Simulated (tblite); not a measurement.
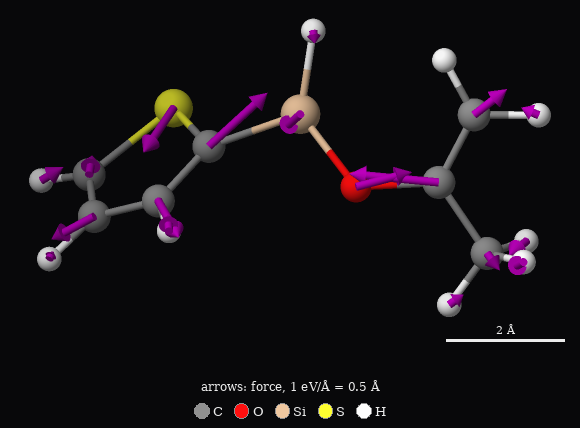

Starting geometry of C7H9OSSi (charge −1) with the computed forces as purple arrows. A ball-and-stick model, seen at a tilt.

The calculation used tblite, GFN2-xTB geometry optimisation, gas phase. 

Is this structure relaxed? If not, where do the atoms go?

Answer. It isn't relaxed: the largest force vector, on a C atom, is 3.07 eV/Å. The final displacements have little in common with the starting forces (cosine between the two patterns 0.18). The energy falls by 178.9 kJ/mol in 171 geometry steps. The largest move after the best rigid fit is that of an H atom, 1.94 Å. By element the largest moves are H 1.94 Å, S 1.56 Å, C 0.94 Å, Si 0.61 Å, O 0.57 Å. Among the contacts that change: C–O 1.412 → 1.311 Å, C–S 1.841 → 1.741 Å, C–C 1.352 → 1.406 Å, C–H 1.131 → 1.088 Å. Bond angles that change, for instance: O–Si–H 122.0° → 101.1°, O–Si–C 116.4° → 99.3°, C–Si–H 119.9° → 103.0°. Among other motions, torsion angles change about C–C by about 60°, C–O by about 35°.

Run time: the GFN2-xTB geometry optimisation behind this (19 atoms in its input) needed 2 s on one thread of AMD EPYC 7R43, with a peak memory of 0.18 GiB. The host was shared with other jobs, which can slow a run.
